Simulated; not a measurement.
# What relaxation does to amorphous Ga₃Ge₃Te₃₄

Amorphous Ga₃Ge₃Te₃₄ at 5.55 g/cm³. 120 atoms were held at 1400 K for 1.5 ps with the machine-learned potential MACE-MP-0b2 and cooled to 300 K within 9.9 ps, which gives the atoms little time to settle. After that the atoms were relaxed with PBE in the fixed cell. The plots compare the cell that the potential left with the relaxed one, as smoothed shares.

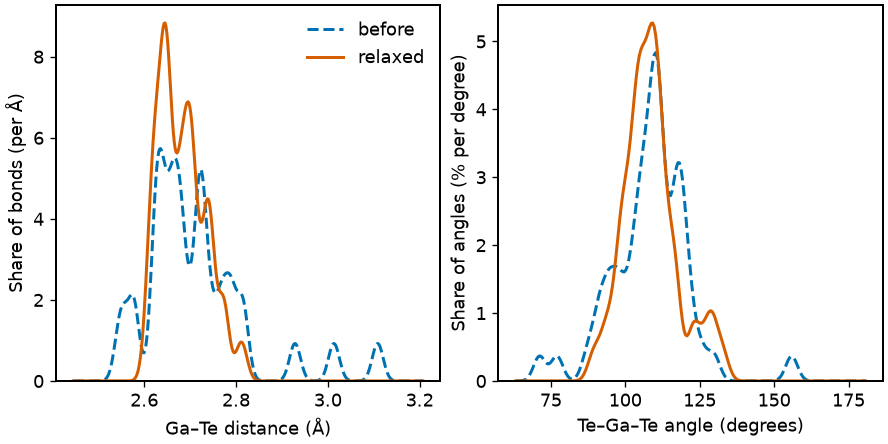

The mean Ga–Te bond goes from 2.712 to 2.683 Å, and its spread from 0.116 to 0.050 Å. The Te–Ga–Te angles average 108.3° before and 108.7° after, with standard deviations of 13.0° and 9.2°. The relaxation frees 115 meV per atom; the start was a snapshot at 300 K, so about 39 meV of it is heat, and part of the first spread is thermal motion. One of the 9 Ga atoms ends with another number of Te neighbours.

Unless a measurement is named, the values are calculated.

What the underlying runs cost (PBE, Ga3Ge3Te34, 120 atoms, k-mesh 1×1×1, cutoff 420 eV), all on 8 threads of Arm Neoverse V1, shared host:

| run | wall time |
| --- | --- |
| SCF and DOS | 94 s |
| relaxation of atoms | 28 min |
